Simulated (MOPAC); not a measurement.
## Property calculation, with input and output: CH6ClNSi2

The run: property calculation of CH6ClNSi2. Method and program: PM6-DH+, closed shell, dispersion DH+, COSMO solvent (MOPAC 23.2.5).

A bond length was changed on purpose from its optimised value.

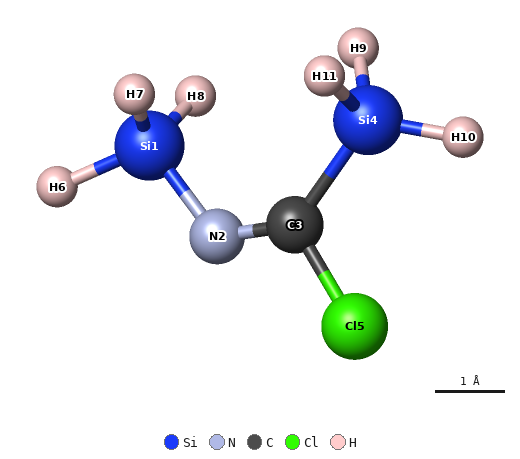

The structure (ball-and-stick view, seen at a tilt; atoms are numbered from 1 in the order of the input).

### Input (run.mop)
```
PM6-DH+ ENPART EPS=3 SHIFT=50 1SCF PRTINT NSPA=162 ITRY=100 RSOLV=1.0 THREADS=1 AUX(PRECISION=6)
job CH6ClNSi2

Si   0.000000  1    0.000000  1    0.000000  1     0   0   0
N    1.717116  1    0.000000  1    0.000000  1     1   0   0
C    1.274789  1  122.140590  1    0.000000  1     2   1   0
Si   1.916140  1  135.056218  1  357.655089  1     3   2   1
Cl   1.754548  1  115.035585  1  181.811415  1     3   2   1
H    1.543757  1  106.765561  1  186.925578  1     1   2   3
H    1.325000  1  107.149862  1  303.310447  1     1   2   3
H    1.423280  1  109.151837  1   65.180538  1     1   2   3
H    1.530570  1  108.085354  1  322.816724  1     4   3   2
H    1.414268  1  116.071772  1  200.361336  1     4   3   2
H    1.511654  1  107.502686  1   75.176590  1     4   3   2
```

### File mol.xyz
```
11
job CH6ClNSi2
Si    -1.692531     0.112660     0.737717
N     -0.446631     1.225160     0.339517
C      0.613469     0.866260    -0.270783
Si     1.313569    -0.799740    -0.907883
Cl     1.784569     2.144860    -0.539383
H     -2.866831     0.941860     1.300417
H     -2.079300    -0.461600    -0.392000
H     -1.193231    -0.829940     1.680017
H      0.948569    -1.887140     0.105517
H      2.708569    -0.840840    -1.136883
H      0.543969    -1.168940    -2.155483
```

Run as:
```bash
obabel mol.xyz -omopin -xk "PM6-DH+ ENPART EPS=3 SHIFT=50 1SCF PRTINT NSPA=162 ITRY=100 RSOLV=1.0 THREADS=1 AUX(PRECISION=6)" -O run.mop
mopac run.mop
```

### What the program printed
```
MOPAC v23.2.5
PM6-DH+ CALCULATION RESULTS

 *  PM6-DH+    - CORRECT DISPERSION AND HYDROGEN BOND TERMS USING PM6-DH+
 *  EPS=3      - USE COSMO IMPLICIT SOLVATION MODEL
 *  RSOLV=  1.000
 *  NSPA=  162
 *  1SCF       - DO 1 SCF AND THEN STOP
 *  THREADS=1  - MULTI-THREADING NOT USED
 *  SHIFT      - A DAMPING FACTOR OF   50.00 DEFINED
 *  ITRY=      - DO A MAXIMUM OF   100 ITERATIONS FOR SCF
 *  PRTINT     - INTERATOMIC DISTANCES TO BE PRINTED
 *  AUX        - OUTPUT AUXILIARY INFORMATION
 *  ENPART     - ENERGY TO BE PARTITIONED INTO COMPONENTS
PM6-DH+ ENPART EPS=3 SHIFT=50 1SCF PRTINT NSPA=162 ITRY=100 RSOLV=1.0 THREADS=1 AUX(PRECISION=6)
 job CH6ClNSi2

  ATOM    CHEMICAL      BOND LENGTH      BOND ANGLE     TWIST ANGLE
 NUMBER    SYMBOL       (ANGSTROMS)      (DEGREES)       (DEGREES)
   (I)                     NA:I           NB:NA:I       NC:NB:NA:I       NA    NB    NC
     1      Si          0.00000000  *    0.0000000  *    0.0000000  *     0     0     0
     2       N          1.71711600  *    0.0000000  *    0.0000000  *     1     0     0
     3       C          1.27478900  *  122.1405900  *    0.0000000  *     2     1     0
     4      Si          1.91614000  *  135.0562180  *   -2.3449110  *     3     2     1
     5      Cl          1.75454800  *  115.0355850  * -178.1885850  *     3     2     1
     6       H          1.54375700  *  106.7655610  * -173.0744220  *     1     2     3
     7       H          1.32500000  *  107.1498620  *  -56.6895530  *     1     2     3
     8       H          1.42328000  *  109.1518370  *   65.1805380  *     1     2     3
     9       H          1.53057000  *  108.0853540  *  -37.1832760  *     4     3     2
    10       H          1.41426800  *  116.0717720  * -159.6386640  *     4     3     2
    11       H          1.51165400  *  107.5026860  *   75.1765900  *     4     3     2

          CARTESIAN COORDINATES

    NO.       ATOM           X           Y           Z

     1        Si          0.0000      0.0000      0.0000
     2         N          1.7171      0.0000      0.0000
     3         C          2.3953      1.0794      0.0000
     4        Si          1.9716      2.9473     -0.0554
     5        Cl          4.1357      0.8628     -0.0503
     6         H         -0.4453     -1.4674      0.1782
     7         H         -0.3907      0.6953      1.0581
     8         H         -0.4669      0.5644     -1.2203
     9         H          0.7673      3.1341     -0.9813
    10         H          3.0103      3.8079     -0.4805
    11         H          1.4634      3.3390      1.3133

 "Third-Generation Hydrogen-Bonding Corrections for Semiempirical QM Methods and Force Fields"

           Empirical Formula: C H6 N Si2 Cl  =    11 atoms

      MOLECULAR POINT GROUP   :   C1

      RHF CALCULATION, NO. OF DOUBLY OCCUPIED LEVELS = 15

            INTERATOMIC DISTANCES

                 Si  1       N  2       C  3      Si  4      Cl  5       H  6
 ------------------------------------------------------------------------------
    Si    1   0.000000
     N    2   1.717116   0.000000
     C    3   2.627284   1.274789   0.000000
    Si    4   3.546422   2.958806   1.916140   0.000000
    Cl    5   4.225050   2.568378   1.754548   3.004713   0.000000
     H    6   1.543757   2.619343   3.819277   5.038403   5.144667   0.000000
     H    7   1.325000   2.458838   3.004815   3.448483   4.663136   2.335419
     H    8   1.423280   2.564720   3.153868   3.603080   4.758410   2.466640
     H    9   3.372579   3.418735   2.799126   1.530570   4.167951   4.897786
     H   10   4.877803   4.050111   2.837915   1.414268   3.182010   6.340626
     H   11   3.874924   3.596947   2.774700   1.511654   3.890005   5.294552

                  H  7       H  8       H  9       H 10       H 11
 ------------------------------------------------------------------
     H    7   0.000000
     H    8   2.283429   0.000000
     H    9   3.383442   2.860774   0.000000
     H   10   4.860284   4.812389   2.394974   0.000000
     H   11   3.239096   4.224198   2.406581   2.414681   0.000000

          *********************************************
          *                                           *
          *                 WARNING                   *
          *                                           *
          *********************************************

          Dispersion parameters missing for Silicon

          *********************************************
          *                                           *
          *              END OF WARNING               *
          *                                           *
          *********************************************

 -------------------------------------------------------------------------------
 PM6-DH+ ENPART EPS=3 SHIFT=50 1SCF PRTINT NSPA=162 ITRY=100 RSOLV=1.0 THREADS=1 AUX(PRECISION=6)
 job CH6ClNSi2

     1SCF WAS SPECIFIED, SO BFGS WAS NOT USED
     SCF FIELD WAS ACHIEVED

                              PM6-DH+ CALCULATION

          FINAL HEAT OF FORMATION =         17.13687 KCAL/MOL =      71.70064 KJ/MOL
          VAN DER WAALS AREA      =        160.67 SQUARE ANGSTROMS

          DIELECTRIC ENERGY       =         -0.14342 EV
          COSMO AREA              =        160.67 SQUARE ANGSTROMS
          COSMO VOLUME            =        160.79 CUBIC ANGSTROMS

          IONIZATION POTENTIAL    =          9.730643 EV
          HOMO LUMO ENERGIES (EV) =         -9.731 -0.977
          NO. OF FILLED LEVELS    =         15
          MOLECULAR WEIGHT        =        123.6891         POINT GROUP:  C1

          MOLECULAR DIMENSIONS (Angstroms)

            Atom       Atom       Distance
            H    10    H     6     6.34063
           Cl     5    H     9     4.16523
            H    11    H     8     2.77914

          SCF CALCULATIONS        =          2

          WALL-CLOCK TIME         =      0.035 SECONDS
          COMPUTATION TIME        =      0.033 SECONDS

  ATOM    CHEMICAL      BOND LENGTH      BOND ANGLE     TWIST ANGLE
 NUMBER    SYMBOL       (ANGSTROMS)      (DEGREES)       (DEGREES)
   (I)                     NA:I           NB:NA:I       NC:NB:NA:I       NA    NB    NC
     1      Si          0.00000000  *    0.0000000  *    0.0000000  *     0     0     0
     2       N          1.71711600  *    0.0000000  *    0.0000000  *     1     0     0
     3       C          1.27478900  *  122.1405900  *    0.0000000  *     2     1     0
     4      Si          1.91614000  *  135.0562180  *   -2.3449110  *     3     2     1
     5      Cl          1.75454800  *  115.0355850  * -178.1885850  *     3     2     1
     6       H          1.54375700  *  106.7655610  * -173.0744220  *     1     2     3
     7       H          1.32500000  *  107.1498620  *  -56.6895530  *     1     2     3
     8       H          1.42328000  *  109.1518370  *   65.1805380  *     1     2     3
     9       H          1.53057000  *  108.0853540  *  -37.1832760  *     4     3     2
    10       H          1.41426800  *  116.0717720  * -159.6386640  *     4     3     2
    11       H          1.51165400  *  107.5026860  *   75.1765900  *     4     3     2

                             CARTESIAN COORDINATES

   1   Si        0.000000000     0.000000000     0.000000000
   2    N        1.717116000     0.000000000     0.000000000
   3    C        2.395301928     1.079421531     0.000000000
   4   Si        1.971639637     2.947317568    -0.055381942
   5   Cl        4.135704339     0.862827337    -0.050250231
   6    H       -0.445306471    -1.467351546     0.178233732
   7    H       -0.390705398     0.695303155     1.058077415
   8    H       -0.466939291     0.564369962    -1.220319713
   9    H        0.767281419     3.134113953    -0.981272280
  10    H        3.010296508     3.807913574    -0.480494155
  11    H        1.463354036     3.338985996     1.313317954

            INTERATOMIC DISTANCES

                 Si  1       N  2       C  3      Si  4      Cl  5       H  6
 ------------------------------------------------------------------------------
    Si    1   0.000000
     N    2   1.717116   0.000000
     C    3   2.627284   1.274789   0.000000
    Si    4   3.546422   2.958806   1.916140   0.000000
    Cl    5   4.225050   2.568378   1.754548   3.004713   0.000000
     H    6   1.543757   2.619343   3.819277   5.038403   5.144667   0.000000
     H    7   1.325000   2.458838   3.004815   3.448483   4.663136   2.335419
     H    8   1.423280   2.564720   3.153868   3.603080   4.758410   2.466640
     H    9   3.372579   3.418735   2.799126   1.530570   4.167951   4.897786
     H   10   4.877803   4.050111   2.837915   1.414268   3.182010   6.340626
     H   11   3.874924   3.596947   2.774700   1.511654   3.890005   5.294552

                  H  7       H  8       H  9       H 10       H 11
 ------------------------------------------------------------------
     H    7   0.000000
     H    8   2.283429   0.000000
     H    9   3.383442   2.860774   0.000000
     H   10   4.860284   4.812389   2.394974   0.000000
     H   11   3.239096   4.224198   2.406581   2.414681   0.000000

           Empirical Formula: C H6 N Si2 Cl  =    11 atoms

      MOLECULAR POINT GROUP   :   C1

                  EIGENVALUES
 -32.17073 -26.84828 -21.75516 -20.00920 -17.26205 -15.46805 -14.56159 -14.51763
 -12.21850 -11.97332 -11.60605 -11.30272 -11.05604 -10.97556  -9.73064  -0.97684
  -0.41791  -0.14573   0.12923   0.65874   0.69458   0.87381   0.93547   1.25173
   1.32535   1.48486   1.94689   2.48094   2.80902   3.65858   4.12690   4.21890
   4.37306   4.61425   4.88888   5.47136  89.21034  89.24536  89.38822  89.88969
  89.89783

              NET ATOMIC CHARGES AND DIPOLE CONTRIBUTIONS

  ATOM NO.   TYPE          CHARGE      No. of ELECS.   s-Pop       p-Pop       d-Pop
    1         Si           0.327197        3.6728     1.15089     1.72995     0.79197
    2          N          -0.500820        5.5008     1.64123     3.85959
    3          C           0.098399        3.9016     1.23043     2.67117
    4         Si           0.339204        3.6608     1.21545     1.92053     0.52481
    5         Cl          -0.209836        7.2098     1.99119     5.21236     0.00629
    6          H          -0.013846        1.0138     1.01385
    7          H          -0.023371        1.0234     1.02337
    8          H          -0.021654        1.0217     1.02165
    9          H           0.006553        0.9934     0.99345
   10          H          -0.004525        1.0045     1.00453
   11          H           0.002701        0.9973     0.99730
 DIPOLE           X         Y         Z       TOTAL
 POINT-CHG.    -3.855     4.463    -0.047     5.897
 HYBRID         1.656    -1.162    -0.132     2.027
 SUM           -2.199     3.301    -0.179     3.970

          ATOMIC ORBITAL ELECTRON POPULATIONS

     Atom    s        px        py        pz      x^2-y^2     xz        z^2       yz        xy
    1 Si   1.15089   0.34109   0.70215   0.68671   0.16611   0.14615   0.16073   0.15750   0.16149
    2  N   1.64123   1.35876   1.33095   1.16989
    3  C   1.23043   0.82428   1.05560   0.79129
    4 Si   1.21545   0.70076   0.48756   0.73221   0.10029   0.15181   0.11037   0.05014   0.11220
    5 Cl   1.99119   1.30736   1.97271   1.93229   0.00269   0.00086   0.00114   0.00003   0.00156
    6  H   1.01385
    7  H   1.02337
    8  H   1.02165
    9  H   0.99345
   10  H   1.00453
   11  H   0.99730

            For more detail of energy partitioning, add keyword 'LARGE'

                    Total contribution from hydrogen bonds:         0.000 disp.:   -0.445 Tot:    -0.445 kcal/mol

***  SUMMARY OF ENERGY PARTITION  ***
 ---------------------------------------
     ONE-CENTER TERMS

 ELECTRON-NUCLEAR  (ONE-ELECTRON)        -1101.0004 EV
 ELECTRON-ELECTRON (TWO-ELECTRON)          432.7542 EV

 TOTAL OF ONE-CENTER TERMS                -668.2462 EV
 ---------------------------------------
     TWO-CENTER TERMS

 RESONANCE ENERGY                         -110.9712 EV
 EXCHANGE ENERGY                           -46.4777 EV

 EXCHANGE + RESONANCE ENERGY:             -157.4489 EV

 ELECTRON-ELECTRON REPULSION              1762.6539 EV
 ELECTRON-NUCLEAR ATTRACTION             -3566.1891 EV
 NUCLEAR-NUCLEAR REPULSION                1846.2110 EV

 TOTAL ELECTROSTATIC INTERACTION            42.6759 EV

 GRAND TOTAL OF TWO-CENTER TERMS          -114.7730 EV
 ---------------------------------------
 ETOT (EONE + ETWO)                       -783.0192 EV

 *                    *
 * JOB ENDED NORMALLY *
 *                    *

 TOTAL JOB TIME:             0.05 SECONDS

 == MOPAC DONE ==
```

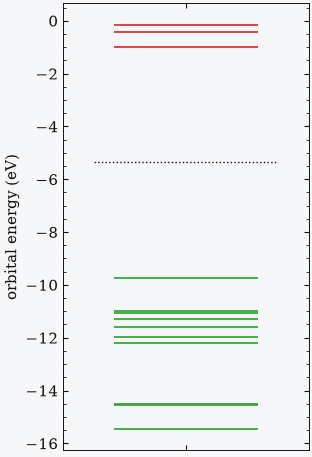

Orbital energies near the frontier; the dotted line parts filled from empty levels, and levels within 0.02 eV of each other stand side by side. Highest filled −9.73 eV, lowest empty −0.98 eV, 8.75 eV apart.

### Summary

```csv
quantity,value
outcome,converged
heat of formation,17.14 kcal/mol
basis functions,41
HOMO,−9.73 eV
LUMO,−0.98 eV
dipole moment,3.97 D
hardware,"1 thread of Arm Neoverse N1, 16 GiB of memory available, shared host"
peak memory,0.075 GiB
```

### Remarks

MOPAC's energies along a path are heats of formation.
